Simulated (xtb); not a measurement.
# C2H9FPSi+ (SMILES C[C@@H](F)[SiH2][P@@H3+]): GFN1-xTB

What is the vertical singlet–triplet gap of C2H9FPSi+ at GFN1-xTB? 

The results are computed with xtb 6.7.1.

5 further runs of the same task are left out: 5 set aside as unsound or not needed.

## 1. The structure to begin with

C2H9FPSi+: 14 atoms, total charge +1, spin state singlet. As SMILES, `C[C@@H](F)[SiH2][P@@H3+]`. Geometry: relaxed at GFN2-xTB. This is one conformer, not always the lowest.

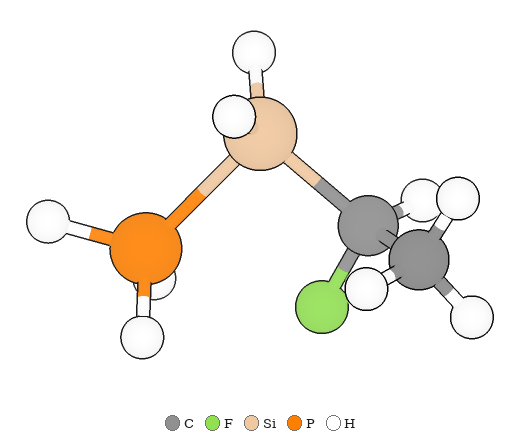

The structure, seen from a chosen angle (carbon grey, fluorine green, silicon light orange, phosphorus orange, hydrogen white).

## 2. Energy and gradient at GFN1-xTB

Input file input.xyz:

```xyz
14
start
C      0.01871     1.58552     1.34257
C     -0.63848     0.85492     0.18531
F      0.13925     1.04421    -0.97982
Si    -0.70813    -1.08146     0.35869
P      0.75753    -1.36157    -1.43659
H     -0.59761     1.48972     2.23170
H      0.12068     2.64211     1.10431
H      1.00852     1.18521     1.55082
H     -1.60772     1.30631    -0.05050
H      0.00894    -1.61279     1.51560
H     -1.94759    -1.72339    -0.07155
H      0.32372    -0.93101    -2.66474
H      1.98035    -0.74500    -1.34904
H      1.14182    -2.65277    -1.73674
```

Launch:

```bash
$ xtb --gfn 1 --chrg 1 --grad -- input.xyz > run.log
```

Standard output, cut to the lines that bear on the results:

```text
* xtb version 6.7.1
[...]
          :  # basis functions                  50          :
[...]
          :  # electrons                        32          :
[...]
          :  Hamiltonian                  GFN1-xTB          :
[...]
          :  net charge                          1          :
          :  unpaired electrons                  0          :
[...]
   *** convergence criteria satisfied after 11 iterations ***
[...]
         ::                     SUMMARY                     ::
         :::::::::::::::::::::::::::::::::::::::::::::::::::::
         :: total energy             -18.282809685452 Eh    ::
         :: gradient norm              0.029523973111 Eh/a0 ::
         :: HOMO-LUMO gap              4.801144874356 eV    ::
         ::.................................................::
         :: SCC energy               -18.425614592042 Eh    ::
         :: -> electrostatic           0.111807538345 Eh    ::
         :: repulsion energy           0.148191554989 Eh    ::
         :: dispersion energy         -0.005386648398 Eh    ::
         :: halogen bond corr.         0.000000000000 Eh    ::
         :: add. restraining           0.000000000000 Eh    ::
         :: total charge               1.000000000000 e     ::
         :::::::::::::::::::::::::::::::::::::::::::::::::::::
[...]
        16        2.0000           -0.6068117             -16.5122 (HOMO)
        17                         -0.4303729             -11.7110 (LUMO)
[...]
     #   Z sym  total        # sym  WBO       # sym  WBO       # sym  WBO
 ---------------------------------------------------------------------------
     1   6 C    3.987 --     2 C    0.983     8 H    0.975     7 H    0.974
                             6 H    0.968
     2   6 C    3.795 --     1 C    0.983     4 Si   0.963     9 H    0.931
                             3 F    0.819
     3   9 F    1.135 --     2 C    0.819     5 P    0.169
     4  14 Si   3.866 --     2 C    0.963    10 H    0.894    11 H    0.892
                             5 P    0.764
     5  15 P    3.705 --    14 H    0.903    13 H    0.891    12 H    0.890
                             4 Si   0.764     3 F    0.169
     6   1 H    0.995 --     1 C    0.968
     7   1 H    0.996 --     1 C    0.974
     8   1 H    0.998 --     1 C    0.975
     9   1 H    1.007 --     2 C    0.931
[...]
          | TOTAL ENERGY              -18.282809685452 Eh   |
          | GRADIENT NORM               0.029523973111 Eh/α |
          | HOMO-LUMO GAP               4.801144874356 eV   |
           -------------------------------------------------
[...]
```

Standard error:

```text
normal termination of xtb
```

Wall time 0.029 s (1 thread of Intel Xeon 6975P-C (Granite Rapids), shared host).

## 3. The triplet, same level

Input file input.inp:

```
$chrg 1
$spin 2
$end
```

Input file geom.xyz:

```xyz
14
C2H9FPSi
C      0.018710     1.585520     1.342570
C     -0.638480     0.854920     0.185310
F      0.139250     1.044210    -0.979820
Si    -0.708130    -1.081460     0.358690
P      0.757530    -1.361570    -1.436590
H     -0.597610     1.489720     2.231700
H      0.120680     2.642110     1.104310
H      1.008520     1.185210     1.550820
H     -1.607720     1.306310    -0.050500
H      0.008940    -1.612790     1.515600
H     -1.947590    -1.723390    -0.071550
H      0.323720    -0.931010    -2.664740
H      1.980350    -0.745000    -1.349040
H      1.141820    -2.652770    -1.736740
```

Launch:

```bash
$ xtb -I input.inp --grad --gfn 1 --json --parallel 1 -- geom.xyz > run.log 2> xtb.err
```

Standard output, cut to the lines that bear on the results:

```text
* xtb version 6.7.1
[...]
          :  # basis functions                  50          :
[...]
          :  # electrons                        32          :
[...]
          :  Hamiltonian                  GFN1-xTB          :
[...]
          :  net charge                          1          :
          :  unpaired electrons                  2          :
[...]
   *** convergence criteria satisfied after 17 iterations ***
[...]
         ::                     SUMMARY                     ::
         :::::::::::::::::::::::::::::::::::::::::::::::::::::
         :: total energy             -18.081089688900 Eh    ::
         :: gradient norm              0.076811363349 Eh/a0 ::
         :: HOMO-LUMO gap              0.196710610372 eV    ::
         ::.................................................::
         :: SCC energy               -18.223894595490 Eh    ::
         :: -> electrostatic           0.108244131505 Eh    ::
         :: repulsion energy           0.148191554989 Eh    ::
         :: dispersion energy         -0.005386648398 Eh    ::
         :: halogen bond corr.         0.000000000000 Eh    ::
         :: add. restraining           0.000000000000 Eh    ::
         :: total charge               1.000000000138 e     ::
         :::::::::::::::::::::::::::::::::::::::::::::::::::::
[...]
        17        0.9782           -0.4062566             -11.0548 (HOMO)
        18        0.0218           -0.3990276             -10.8581 (LUMO)
[...]
          | TOTAL ENERGY              -18.081089688900 Eh   |
          | GRADIENT NORM               0.076811363349 Eh/α |
          | HOMO-LUMO GAP               0.196710610372 eV   |
           -------------------------------------------------
[...]
```

Standard error:

```text
normal termination of xtb
```

Wall time 0.038 s (1 thread of Intel Xeon 6975P-C (Granite Rapids), shared host).

## 4. Summary of results

Level: GFN1-xTB.

| quantity | value |
| --- | --- |
| singlet: total energy | -18.28281 Eh |
| singlet: HOMO energy | -16.51 eV |
| singlet: LUMO energy | -11.71 eV |
| singlet: HOMO–LUMO gap | 4.80 eV |
| singlet: dispersion energy | -14.14 kJ/mol |
| singlet: largest force on an atom | 0.843 eV/Å |
| triplet: total energy | -18.08109 Eh |
| triplet: HOMO energy (partly filled) | -11.05 eV |
| triplet: LUMO energy | -10.86 eV |
| triplet: dispersion energy | -14.14 kJ/mol |
| triplet: largest force on an atom | 2.855 eV/Å |
| vertical energy of the triplet above the singlet | 5.489 eV |

The method runs without spin polarisation, so open shells lack the exchange term that lowers high spin: such gaps come out too high and can have the wrong sign. The largest force (singlet) is 0.84 eV/Å: the shape isn't a stationary point for this species at this level. At this shape the triplet lies 5.49 eV (530 kJ/mol) above the singlet.
